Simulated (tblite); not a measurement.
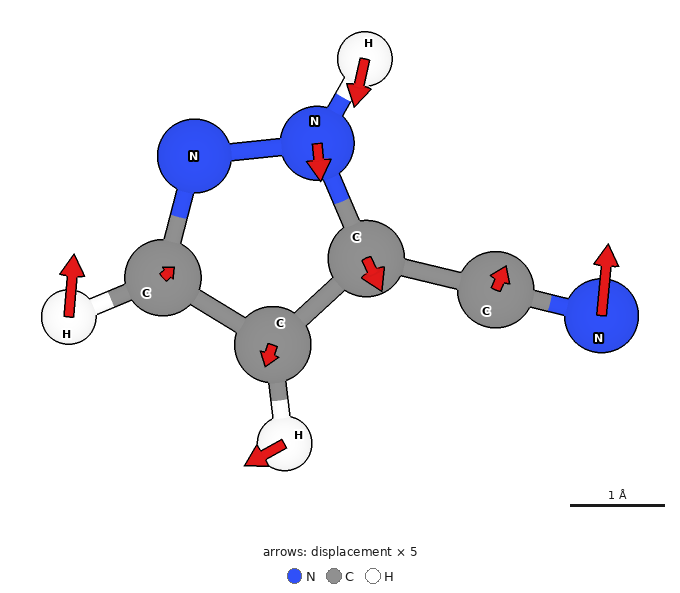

A relaxation of C4H3N3. The starting structure is drawn; red arrows show the displacements, 5 times their true length. The two geometries are superimposed by the best rigid fit.

Style: ball-and-stick. Shown face on.

Computed with GFN2-xTB geometry optimisation, gas phase (tblite 0.8.0). 

Q: What happened in the run?

A: After 28 geometry steps the energy has fallen by 30.6 kJ/mol. The atom that moves furthest after the best rigid fit is an N atom (0.16 Å). By element the largest moves are N 0.16 Å, H 0.14 Å, C 0.08 Å. Among the contacts that change: C–C 1.438 → 1.400 Å, H–N 1.043 → 1.008 Å, C–N 1.354 → 1.320 Å, C–N 1.177 → 1.147 Å. Bond angles that change, for instance: C–C–C 123.3° → 130.6°, N–C–H 126.8° → 120.4°, C–N–N 107.5° → 112.1°.

Time and hardware: the GFN2-xTB geometry optimisation behind this (10 atoms in its input) needed 0.19 s of wall time on one thread of Intel Xeon Platinum 8488C, with a peak memory of 0.18 GiB. The host was shared, so the time is rough.
